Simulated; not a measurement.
Molecular dynamics of C2H3N (part 1 of 5)

- system: C2H3N
- method: UKS r2SCAN-D4/6-31G*

It belongs to a series of runs on one base structure; here: dynamics from the highest image of the converged band. Figures and captions count atoms from 1; the log counts them from 0 in places.

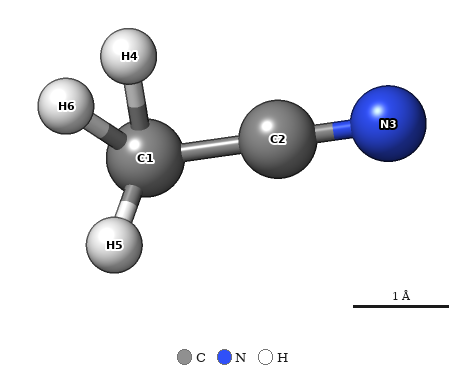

Fig. 1: The structure as given in the input (ball-and-stick view, seen at a tilt; atoms are numbered from 1 in the order of the input). Bond lengths as drawn: C–C 1.43 Å, C–H 1.10 to 1.27 Å and C–N 1.17 Å.

**The input**
```yaml
crystal:
  periodic: [false, false, false]
  atoms:
    - { symbol: C, position_ang: [-0.456244, -0.015289, -0.44485] }
    - { symbol: C, position_ang: [0.508446, -0.807006, 0.250367] }
    - { symbol: "N", position_ang: [1.295466, -1.546767, 0.711404] }
    - { symbol: H, position_ang: [0.405007, 0.917435, -0.400924] }
    - { symbol: H, position_ang: [-1.331291, 0.141109, 0.208581] }
    - { symbol: H, position_ang: [-0.379284, 1.24652, -0.370778] }
magnetization:
  spin_polarized: true
basis:
  gaussian: { orbitals: "6-31G*" }
hamiltonian:
  xc: r2scan
  dispersion: d4
md:
  timestep: 0.5
  n_steps: 200
  ensemble: nve
  temperature: 300.0
  initial_velocities: maxwell_boltzmann
  seed: 4298
```

Run on 1 thread of Arm Neoverse V1, 24 GiB of memory available, shared host.

Launch command:
```bash
dft run input.yaml --threads 1 --pin off --max-ram 2048MiB --backend cpu --events-out ev --progress --plain --runs-dir out
```

**Log**
```
Engine: dft, aarch64-unknown-linux-gnu
Functional definition: r2SCAN
  parameter k0 = 0.174
  parameter k1 = 0.065
  parameter a1 = 4.9479
  exchange = r2scan_x(k0 = k0, k1 = k1, a1 = a1)
  correlation = r2scan_c
638 factors; their error is unknown
mean field evaluation 1: about -3599.0313 eV, gradient 3.5e1 eV
mean field evaluation 2: about -3577.3500 eV, gradient 7.0e1 eV
mean field evaluation 4: about -3604.7761 eV, gradient 4.3e0 eV
mean field evaluation 8: about -3604.8654 eV, gradient 1.5e-1 eV
mean field evaluation 16: about -3604.8315 eV, gradient 4.0e-5 eV
mean field -3604.83147655 eV, -132.4751133208 hartree, gradient 7.7e-6 eV, S^2 0.000000; 0 other end points of the search recorded, 0 dependent functions left out
the calculation of the forces begins
reference -3604.83148135 eV, -132.4751134970 hartree; 11, 11 occupied and 40, 40 virtual orbitals, 638 factors
md step     0: t =     0.00 fs  T =   300.0 K  F+E_penalty+E_count = -3604.84725538 eV  E_kin = 0.155112 eV  conserved = -3604.69214338 eV  (34 SCF iters)
these checks for a lower state are left out or cut short: starts, cluster_reference, orbital_swaps, neighbouring_geometries, increment
638 factors; their error is unknown
mean field -3604.82319714 eV, -132.4748090581 hartree, gradient 1.2e-5 eV, S^2 0.000000; 0 other end points of the search recorded, 0 dependent functions left out
the calculation of the forces begins
reference -3604.82320195 eV, -132.4748092348 hartree; 11, 11 occupied and 40, 40 virtual orbitals, 638 factors
md step     1: t =     0.50 fs  T =   284.7 K  F+E_penalty+E_count = -3604.83903723 eV  E_kin = 0.147209 eV  conserved = -3604.69182850 eV  (35 SCF iters)
[... from here on the SCF iterations and repeated set-up lines of each step are left out, up to the last step ...]
md step     2: t =     1.00 fs  T =   243.1 K  F+E_penalty+E_count = -3604.81705868 eV  E_kin = 0.125698 eV  conserved = -3604.69136063 eV  (37 SCF iters)
md step     3: t =     1.50 fs  T =   188.2 K  F+E_penalty+E_count = -3604.78821180 eV  E_kin = 0.097321 eV  conserved = -3604.69089037 eV  (37 SCF iters)
md step     4: t =     2.00 fs  T =   133.8 K  F+E_penalty+E_count = -3604.75969848 eV  E_kin = 0.069191 eV  conserved = -3604.69050783 eV  (37 SCF iters)
md step     5: t =     2.50 fs  T =    91.4 K  F+E_penalty+E_count = -3604.73750946 eV  E_kin = 0.047252 eV  conserved = -3604.69025700 eV  (37 SCF iters)
md step     6: t =     3.00 fs  T =    68.6 K  F+E_penalty+E_count = -3604.72562314 eV  E_kin = 0.035467 eV  conserved = -3604.69015633 eV  (38 SCF iters)
md step     7: t =     3.50 fs  T =    68.5 K  F+E_penalty+E_count = -3604.72564294 eV  E_kin = 0.035430 eV  conserved = -3604.69021301 eV  (38 SCF iters)
md step     8: t =     4.00 fs  T =    89.4 K  F+E_penalty+E_count = -3604.73666247 eV  E_kin = 0.046233 eV  conserved = -3604.69042907 eV  (38 SCF iters)
md step     9: t =     4.50 fs  T =   124.7 K  F+E_penalty+E_count = -3604.75527134 eV  E_kin = 0.064474 eV  conserved = -3604.69079723 eV  (37 SCF iters)
md step    10: t =     5.00 fs  T =   163.4 K  F+E_penalty+E_count = -3604.77577626 eV  E_kin = 0.084496 eV  conserved = -3604.69128051 eV  (37 SCF iters)
md step    11: t =     5.50 fs  T =   191.8 K  F+E_penalty+E_count = -3604.79094880 eV  E_kin = 0.099174 eV  conserved = -3604.69177480 eV  (37 SCF iters)
md step    12: t =     6.00 fs  T =   196.8 K  F+E_penalty+E_count = -3604.79382535 eV  E_kin = 0.101750 eV  conserved = -3604.69207493 eV  (36 SCF iters)
md step    13: t =     6.50 fs  T =   172.2 K  F+E_penalty+E_count = -3604.78092990 eV  E_kin = 0.089017 eV  conserved = -3604.69191292 eV  (37 SCF iters)
md step    14: t =     7.00 fs  T =   125.6 K  F+E_penalty+E_count = -3604.75609193 eV  E_kin = 0.064923 eV  conserved = -3604.69116928 eV  (37 SCF iters)
md step    15: t =     7.50 fs  T =    80.1 K  F+E_penalty+E_count = -3604.73160996 eV  E_kin = 0.041425 eV  conserved = -3604.69018511 eV  (38 SCF iters)
md step    16: t =     8.00 fs  T =    63.7 K  F+E_penalty+E_count = -3604.72264314 eV  E_kin = 0.032934 eV  conserved = -3604.68970879 eV  (38 SCF iters)
md step    17: t =     8.50 fs  T =    89.2 K  F+E_penalty+E_count = -3604.73630113 eV  E_kin = 0.046115 eV  conserved = -3604.69018626 eV  (38 SCF iters)
md step    18: t =     9.00 fs  T =   143.5 K  F+E_penalty+E_count = -3604.76541515 eV  E_kin = 0.074198 eV  conserved = -3604.69121740 eV  (34 SCF iters)
md step    19: t =     9.50 fs  T =   197.6 K  F+E_penalty+E_count = -3604.79419046 eV  E_kin = 0.102165 eV  conserved = -3604.69202569 eV  (37 SCF iters)
md step    20: t =    10.00 fs  T =   226.8 K  F+E_penalty+E_count = -3604.80948575 eV  E_kin = 0.117270 eV  conserved = -3604.69221544 eV  (37 SCF iters)
md step    21: t =    10.50 fs  T =   222.9 K  F+E_penalty+E_count = -3604.80716182 eV  E_kin = 0.115271 eV  conserved = -3604.69189113 eV  (38 SCF iters)
md step    22: t =    11.00 fs  T =   193.0 K  F+E_penalty+E_count = -3604.79113581 eV  E_kin = 0.099790 eV  conserved = -3604.69134590 eV  (37 SCF iters)
md step    23: t =    11.50 fs  T =   151.6 K  F+E_penalty+E_count = -3604.76920106 eV  E_kin = 0.078381 eV  conserved = -3604.69081977 eV  (38 SCF iters)
md step    24: t =    12.00 fs  T =   113.8 K  F+E_penalty+E_count = -3604.74927956 eV  E_kin = 0.058839 eV  conserved = -3604.69044046 eV  (38 SCF iters)
md step    25: t =    12.50 fs  T =    90.9 K  F+E_penalty+E_count = -3604.73725913 eV  E_kin = 0.047009 eV  conserved = -3604.69025019 eV  (38 SCF iters)
md step    26: t =    13.00 fs  T =    88.8 K  F+E_penalty+E_count = -3604.73616129 eV  E_kin = 0.045916 eV  conserved = -3604.69024548 eV  (37 SCF iters)
md step    27: t =    13.50 fs  T =   107.7 K  F+E_penalty+E_count = -3604.74608136 eV  E_kin = 0.055675 eV  conserved = -3604.69040604 eV  (38 SCF iters)
md step    28: t =    14.00 fs  T =   142.7 K  F+E_penalty+E_count = -3604.76446658 eV  E_kin = 0.073758 eV  conserved = -3604.69070853 eV  (38 SCF iters)
md step    29: t =    14.50 fs  T =   184.5 K  F+E_penalty+E_count = -3604.78652063 eV  E_kin = 0.095397 eV  conserved = -3604.69112397 eV  (38 SCF iters)
md step    30: t =    15.00 fs  T =   220.8 K  F+E_penalty+E_count = -3604.80576918 eV  E_kin = 0.114172 eV  conserved = -3604.69159687 eV  (38 SCF iters)
md step    31: t =    15.50 fs  T =   238.1 K  F+E_penalty+E_count = -3604.81509226 eV  E_kin = 0.123082 eV  conserved = -3604.69200996 eV  (38 SCF iters)
md step    32: t =    16.00 fs  T =   225.4 K  F+E_penalty+E_count = -3604.80870470 eV  E_kin = 0.116543 eV  conserved = -3604.69216147 eV  (38 SCF iters)
md step    33: t =    16.50 fs  T =   180.8 K  F+E_penalty+E_count = -3604.78528857 eV  E_kin = 0.093467 eV  conserved = -3604.69182184 eV  (38 SCF iters)
md step    34: t =    17.00 fs  T =   116.5 K  F+E_penalty+E_count = -3604.75120205 eV  E_kin = 0.060255 eV  conserved = -3604.69094740 eV  (38 SCF iters)
md step    35: t =    17.50 fs  T =    59.2 K  F+E_penalty+E_count = -3604.72055764 eV  E_kin = 0.030623 eV  conserved = -3604.68993477 eV  (37 SCF iters)
md step    36: t =    18.00 fs  T =    37.6 K  F+E_penalty+E_count = -3604.70890756 eV  E_kin = 0.019421 eV  conserved = -3604.68948610 eV  (38 SCF iters)
md step    37: t =    18.50 fs  T =    64.0 K  F+E_penalty+E_count = -3604.72302356 eV  E_kin = 0.033078 eV  conserved = -3604.68994509 eV  (34 SCF iters)
md step    38: t =    19.00 fs  T =   126.0 K  F+E_penalty+E_count = -3604.75604046 eV  E_kin = 0.065138 eV  conserved = -3604.69090235 eV  (37 SCF iters)
md step    39: t =    19.50 fs  T =   196.4 K  F+E_penalty+E_count = -3604.79322294 eV  E_kin = 0.101556 eV  conserved = -3604.69166725 eV  (37 SCF iters)
md step    40: t =    20.00 fs  T =   251.7 K  F+E_penalty+E_count = -3604.82205539 eV  E_kin = 0.130161 eV  conserved = -3604.69189483 eV  (37 SCF iters)
md step    41: t =    20.50 fs  T =   282.7 K  F+E_penalty+E_count = -3604.83782540 eV  E_kin = 0.146167 eV  conserved = -3604.69165843 eV  (37 SCF iters)
md step    42: t =    21.00 fs  T =   293.8 K  F+E_penalty+E_count = -3604.84308425 eV  E_kin = 0.151897 eV  conserved = -3604.69118690 eV  (37 SCF iters)
md step    43: t =    21.50 fs  T =   297.4 K  F+E_penalty+E_count = -3604.84442723 eV  E_kin = 0.153757 eV  conserved = -3604.69067009 eV  (35 SCF iters)
md step    44: t =    22.00 fs  T =   308.2 K  F+E_penalty+E_count = -3604.84955600 eV  E_kin = 0.159345 eV  conserved = -3604.69021131 eV  (36 SCF iters)
md step    45: t =    22.50 fs  T =   339.8 K  F+E_penalty+E_count = -3604.86555068 eV  E_kin = 0.175704 eV  conserved = -3604.68984662 eV  (36 SCF iters)
md step    46: t =    23.00 fs  T =   403.5 K  F+E_penalty+E_count = -3604.89818482 eV  E_kin = 0.208612 eV  conserved = -3604.68957289 eV  (36 SCF iters)
md step    47: t =    23.50 fs  T =   507.8 K  F+E_penalty+E_count = -3604.95190248 eV  E_kin = 0.262538 eV  conserved = -3604.68936486 eV  (34 SCF iters)
md step    48: t =    24.00 fs  T =   659.5 K  F+E_penalty+E_count = -3605.03018659 eV  E_kin = 0.341001 eV  conserved = -3604.68918574 eV  (34 SCF iters)
md step    49: t =    24.50 fs  T =   864.8 K  F+E_penalty+E_count = -3605.13614253 eV  E_kin = 0.447146 eV  conserved = -3604.68899646 eV  (34 SCF iters)
md step    50: t =    25.00 fs  T =  1130.2 K  F+E_penalty+E_count = -3605.27313506 eV  E_kin = 0.584365 eV  conserved = -3604.68876997 eV  (34 SCF iters)
md step    51: t =    25.50 fs  T =  1463.6 K  F+E_penalty+E_count = -3605.44525925 eV  E_kin = 0.756749 eV  conserved = -3604.68850986 eV  (34 SCF iters, 3 dispersion substeps)
md step    52: t =    26.00 fs  T =  1874.3 K  F+E_penalty+E_count = -3605.65736495 eV  E_kin = 0.969097 eV  conserved = -3604.68826795 eV  (34 SCF iters, 3 dispersion substeps)
md step    53: t =    26.50 fs  T =  2371.6 K  F+E_penalty+E_count = -3605.91438763 eV  E_kin = 1.226237 eV  conserved = -3604.68815098 eV  (35 SCF iters, 3 dispersion substeps)
md step    54: t =    27.00 fs  T =  2962.3 K  F+E_penalty+E_count = -3606.21989413 eV  E_kin = 1.531602 eV  conserved = -3604.68829206 eV  (35 SCF iters, 3 dispersion substeps)
md step    55: t =    27.50 fs  T =  3646.3 K  F+E_penalty+E_count = -3606.57413575 eV  E_kin = 1.885292 eV  conserved = -3604.68884417 eV  (34 SCF iters, 3 dispersion substeps)
md step    56: t =    28.00 fs  T =  4413.2 K  F+E_penalty+E_count = -3606.97179409 eV  E_kin = 2.281820 eV  conserved = -3604.68997419 eV  (34 SCF iters, 3 dispersion substeps)
md step    57: t =    28.50 fs  T =  5237.0 K  F+E_penalty+E_count = -3607.39957447 eV  E_kin = 2.707735 eV  conserved = -3604.69183960 eV  (34 SCF iters, 3 dispersion substeps)
md step    58: t =    29.00 fs  T =  6072.4 K  F+E_penalty+E_count = -3607.83416343 eV  E_kin = 3.139692 eV  conserved = -3604.69447181 eV  (33 SCF iters, 3 dispersion substeps)
md step    59: t =    29.50 fs  T =  6855.9 K  F+E_penalty+E_count = -3608.24230499 eV  E_kin = 3.544768 eV  conserved = -3604.69753736 eV  (33 SCF iters, 3 dispersion substeps)
md step    60: t =    30.00 fs  T =  7514.3 K  F+E_penalty+E_count = -3608.58553551 eV  E_kin = 3.885170 eV  conserved = -3604.70036523 eV  (33 SCF iters, 3 dispersion substeps)
md step    61: t =    30.50 fs  T =  7981.7 K  F+E_penalty+E_count = -3608.82913537 eV  E_kin = 4.126870 eV  conserved = -3604.70226520 eV  (33 SCF iters, 3 dispersion substeps)
md step    62: t =    31.00 fs  T =  8216.2 K  F+E_penalty+E_count = -3608.95101416 eV  E_kin = 4.248085 eV  conserved = -3604.70292885 eV  (33 SCF iters, 3 dispersion substeps)
md step    63: t =    31.50 fs  T =  8206.6 K  F+E_penalty+E_count = -3608.94562271 eV  E_kin = 4.243142 eV  conserved = -3604.70248025 eV  (34 SCF iters, 3 dispersion substeps)
md step    64: t =    32.00 fs  T =  7970.2 K  F+E_penalty+E_count = -3608.82216625 eV  E_kin = 4.120890 eV  conserved = -3604.70127589 eV  (34 SCF iters, 3 dispersion substeps)
md step    65: t =    32.50 fs  T =  7543.1 K  F+E_penalty+E_count = -3608.59976570 eV  E_kin = 3.900086 eV  conserved = -3604.69968012 eV  (34 SCF iters, 3 dispersion substeps)
md step    66: t =    33.00 fs  T =  6971.7 K  F+E_penalty+E_count = -3608.30258015 eV  E_kin = 3.604626 eV  conserved = -3604.69795407 eV  (34 SCF iters, 3 dispersion substeps)
md step    67: t =    33.50 fs  T =  6305.3 K  F+E_penalty+E_count = -3607.95636280 eV  E_kin = 3.260112 eV  conserved = -3604.69625046 eV  (33 SCF iters, 3 dispersion substeps)
md step    68: t =    34.00 fs  T =  5593.0 K  F+E_penalty+E_count = -3607.58646695 eV  E_kin = 2.891822 eV  conserved = -3604.69464480 eV  (34 SCF iters, 3 dispersion substeps)
md step    69: t =    34.50 fs  T =  4881.0 K  F+E_penalty+E_count = -3607.21684123 eV  E_kin = 2.523667 eV  conserved = -3604.69317432 eV  (36 SCF iters, 3 dispersion substeps)
md step    70: t =    35.00 fs  T =  4211.9 K  F+E_penalty+E_count = -3606.86956791 eV  E_kin = 2.177709 eV  conserved = -3604.69185855 eV  (36 SCF iters, 3 dispersion substeps)
md step    71: t =    35.50 fs  T =  3624.3 K  F+E_penalty+E_count = -3606.56461414 eV  E_kin = 1.873903 eV  conserved = -3604.69071071 eV  (36 SCF iters, 3 dispersion substeps)
md step    72: t =    36.00 fs  T =  3152.2 K  F+E_penalty+E_count = -3606.31956158 eV  E_kin = 1.629811 eV  conserved = -3604.68975018 eV  (36 SCF iters, 3 dispersion substeps)
md step    73: t =    36.50 fs  T =  2824.2 K  F+E_penalty+E_count = -3606.14920957 eV  E_kin = 1.460202 eV  conserved = -3604.68900726 eV  (37 SCF iters, 3 dispersion substeps)
md step    74: t =    37.00 fs  T =  2662.2 K  F+E_penalty+E_count = -3606.06500237 eV  E_kin = 1.376465 eV  conserved = -3604.68853709 eV  (36 SCF iters, 3 dispersion substeps)
md step    75: t =    37.50 fs  T =  2680.1 K  F+E_penalty+E_count = -3606.07413804 eV  E_kin = 1.385703 eV  conserved = -3604.68843490 eV  (36 SCF iters, 3 dispersion substeps)
md step    76: t =    38.00 fs  T =  2880.5 K  F+E_penalty+E_count = -3606.17815769 eV  E_kin = 1.489316 eV  conserved = -3604.68884200 eV  (36 SCF iters, 3 dispersion substeps)
md step    77: t =    38.50 fs  T =  3250.9 K  F+E_penalty+E_count = -3606.37082578 eV  E_kin = 1.680857 eV  conserved = -3604.68996886 eV  (33 SCF iters, 3 dispersion substeps)
md step    78: t =    39.00 fs  T =  3758.3 K  F+E_penalty+E_count = -3606.63524006 eV  E_kin = 1.943168 eV  conserved = -3604.69207168 eV  (34 SCF iters, 3 dispersion substeps)
md step    79: t =    39.50 fs  T =  4342.8 K  F+E_penalty+E_count = -3606.94079005 eV  E_kin = 2.245424 eV  conserved = -3604.69536598 eV  (34 SCF iters, 3 dispersion substeps)
md step    80: t =    40.00 fs  T =  4915.8 K  F+E_penalty+E_count = -3607.24138360 eV  E_kin = 2.541684 eV  conserved = -3604.69969950 eV  (34 SCF iters, 3 dispersion substeps)
md step    81: t =    40.50 fs  T =  5370.2 K  F+E_penalty+E_count = -3607.48027070 eV  E_kin = 2.776595 eV  conserved = -3604.70367569 eV  (34 SCF iters, 3 dispersion substeps)
md step    82: t =    41.00 fs  T =  5627.9 K  F+E_penalty+E_count = -3607.61363826 eV  E_kin = 2.909872 eV  conserved = -3604.70376663 eV  (35 SCF iters, 3 dispersion substeps)
md step    83: t =    41.50 fs  T =  5732.4 K  F+E_penalty+E_count = -3607.66057925 eV  E_kin = 2.963866 eV  conserved = -3604.69671331 eV  (34 SCF iters, 3 dispersion substeps)
md step    84: t =    42.00 fs  T =  5897.0 K  F+E_penalty+E_count = -3607.73675110 eV  E_kin = 3.048974 eV  conserved = -3604.68777684 eV  (34 SCF iters, 3 dispersion substeps)
md step    85: t =    42.50 fs  T =  6339.9 K  F+E_penalty+E_count = -3607.96793651 eV  E_kin = 3.277962 eV  conserved = -3604.68997445 eV  (34 SCF iters, 3 dispersion substeps)
md step    86: t =    43.00 fs  T =  6996.1 K  F+E_penalty+E_count = -3608.32032258 eV  E_kin = 3.617270 eV  conserved = -3604.70305306 eV  (35 SCF iters, 3 dispersion substeps)
md step    87: t =    43.50 fs  T =  7533.9 K  F+E_penalty+E_count = -3608.60783466 eV  E_kin = 3.895325 eV  conserved = -3604.71250966 eV  (35 SCF iters, 3 dispersion substeps)
md step    88: t =    44.00 fs  T =  7677.9 K  F+E_penalty+E_count = -3608.68196247 eV  E_kin = 3.969792 eV  conserved = -3604.71217037 eV  (35 SCF iters, 3 dispersion substeps)
md step    89: t =    44.50 fs  T =  7389.5 K  F+E_penalty+E_count = -3608.52704986 eV  E_kin = 3.820686 eV  conserved = -3604.70636374 eV  (35 SCF iters, 3 dispersion substeps)
md step    90: t =    45.00 fs  T =  6791.9 K  F+E_penalty+E_count = -3608.21172162 eV  E_kin = 3.511683 eV  conserved = -3604.70003813 eV  (35 SCF iters, 3 dispersion substeps)
md step    91: t =    45.50 fs  T =  6042.7 K  F+E_penalty+E_count = -3607.81960352 eV  E_kin = 3.124337 eV  conserved = -3604.69526614 eV  (35 SCF iters, 3 dispersion substeps)
md step    92: t =    46.00 fs  T =  5268.4 K  F+E_penalty+E_count = -3607.41624960 eV  E_kin = 2.723993 eV  conserved = -3604.69225620 eV  (35 SCF iters, 3 dispersion substeps)
md step    93: t =    46.50 fs  T =  4550.5 K  F+E_penalty+E_count = -3607.04339260 eV  E_kin = 2.352793 eV  conserved = -3604.69059966 eV  (37 SCF iters, 3 dispersion substeps)
md step    94: t =    47.00 fs  T =  3933.1 K  F+E_penalty+E_count = -3606.72339741 eV  E_kin = 2.033558 eV  conserved = -3604.68983912 eV  (37 SCF iters, 3 dispersion substeps)
md step    95: t =    47.50 fs  T =  3434.9 K  F+E_penalty+E_count = -3606.46562459 eV  E_kin = 1.775997 eV  conserved = -3604.68962717 eV  (38 SCF iters, 3 dispersion substeps)
md step    96: t =    48.00 fs  T =  3059.5 K  F+E_penalty+E_count = -3606.27162414 eV  E_kin = 1.581876 eV  conserved = -3604.68974842 eV  (37 SCF iters, 3 dispersion substeps)
md step    97: t =    48.50 fs  T =  2800.9 K  F+E_penalty+E_count = -3606.13823468 eV  E_kin = 1.448173 eV  conserved = -3604.69006176 eV  (37 SCF iters, 3 dispersion substeps)
md step    98: t =    49.00 fs  T =  2647.8 K  F+E_penalty+E_count = -3606.05949169 eV  E_kin = 1.369033 eV  conserved = -3604.69045907 eV  (40 SCF iters, 3 dispersion substeps)
md step    99: t =    49.50 fs  T =  2586.8 K  F+E_penalty+E_count = -3606.02832152 eV  E_kin = 1.337492 eV  conserved = -3604.69082931 eV  (41 SCF iters, 3 dispersion substeps)
md step   100: t =    50.00 fs  T =  2605.7 K  F+E_penalty+E_count = -3606.03831038 eV  E_kin = 1.347273 eV  conserved = -3604.69103725 eV  (40 SCF iters, 3 dispersion substeps)
md step   101: t =    50.50 fs  T =  2697.9 K  F+E_penalty+E_count = -3606.08582392 eV  E_kin = 1.394899 eV  conserved = -3604.69092512 eV  (39 SCF iters, 3 dispersion substeps)
md step   102: t =    51.00 fs  T =  2866.2 K  F+E_penalty+E_count = -3606.17234055 eV  E_kin = 1.481954 eV  conserved = -3604.69038664 eV  (39 SCF iters, 3 dispersion substeps)
md step   103: t =    51.50 fs  T =  3126.4 K  F+E_penalty+E_count = -3606.30600610 eV  E_kin = 1.616499 eV  conserved = -3604.68950717 eV  (38 SCF iters, 3 dispersion substeps)
md step   104: t =    52.00 fs  T =  3503.9 K  F+E_penalty+E_count = -3606.50037607 eV  E_kin = 1.811653 eV  conserved = -3604.68872307 eV  (38 SCF iters, 3 dispersion substeps)
md step   105: t =    52.50 fs  T =  4020.6 K  F+E_penalty+E_count = -3606.76761042 eV  E_kin = 2.078834 eV  conserved = -3604.68877663 eV  (36 SCF iters, 3 dispersion substeps)
md step   106: t =    53.00 fs  T =  4675.0 K  F+E_penalty+E_count = -3607.10750557 eV  E_kin = 2.417149 eV  conserved = -3604.69035668 eV  (33 SCF iters, 3 dispersion substeps)
md step   107: t =    53.50 fs  T =  5424.3 K  F+E_penalty+E_count = -3607.49828252 eV  E_kin = 2.804583 eV  conserved = -3604.69369944 eV  (33 SCF iters, 3 dispersion substeps)
md step   108: t =    54.00 fs  T =  6180.5 K  F+E_penalty+E_count = -3607.89397714 eV  E_kin = 3.195541 eV  conserved = -3604.69843610 eV  (34 SCF iters, 3 dispersion substeps)
md step   109: t =    54.50 fs  T =  6823.1 K  F+E_penalty+E_count = -3608.23114451 eV  E_kin = 3.527804 eV  conserved = -3604.70334063 eV  (33 SCF iters, 3 dispersion substeps)
md step   110: t =    55.00 fs  T =  7238.5 K  F+E_penalty+E_count = -3608.44845257 eV  E_kin = 3.742619 eV  conserved = -3604.70583315 eV  (33 SCF iters, 3 dispersion substeps)
```

Time and hardware: the r2SCAN-D4/6-31G* dynamics run behind this (6 atoms in its input) took 9.5 min on one thread of Arm Neoverse V1. The machine was shared, and the program was a development build.
